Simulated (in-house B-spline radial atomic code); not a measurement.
The Gd³⁺ ion; electrons: [Xe] 4f7. It is put inside a hard spherical wall of varying radius. Method: non-relativistic LDA (Slater, VWN5), spherical fractional occupations, point nucleus, hard spherical wall, basis-set limit; computed with an in-house B-spline radial code. The runs are spin-unpolarised. Wanted, and plotted below: the pressure on the wall (left axis) and the energy above the free species (right axis).

The pressure grows from 0.015 GPa at 5.84 bohr through 250 GPa at 3.08 bohr to 97000 GPa at 1.55 bohr, and the energy above the free species from 0.00187 eV through 9.55 eV to 837.1 eV. The pressure is −dE/dV with V = 4πR³/3.

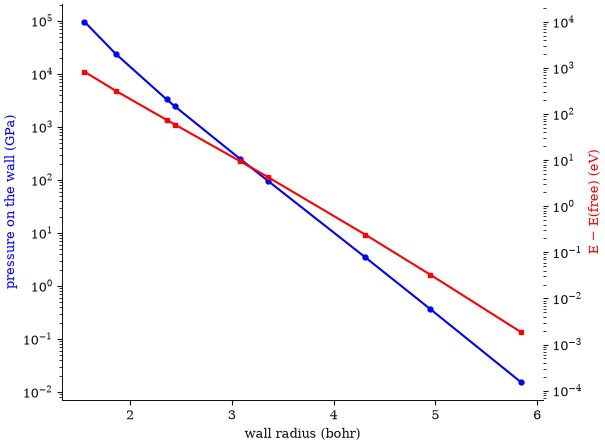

Run times: 11 timed runs behind this needed 0.04 to 0.18 s of wall time each (median 0.05 s), on one thread (processor not recorded).
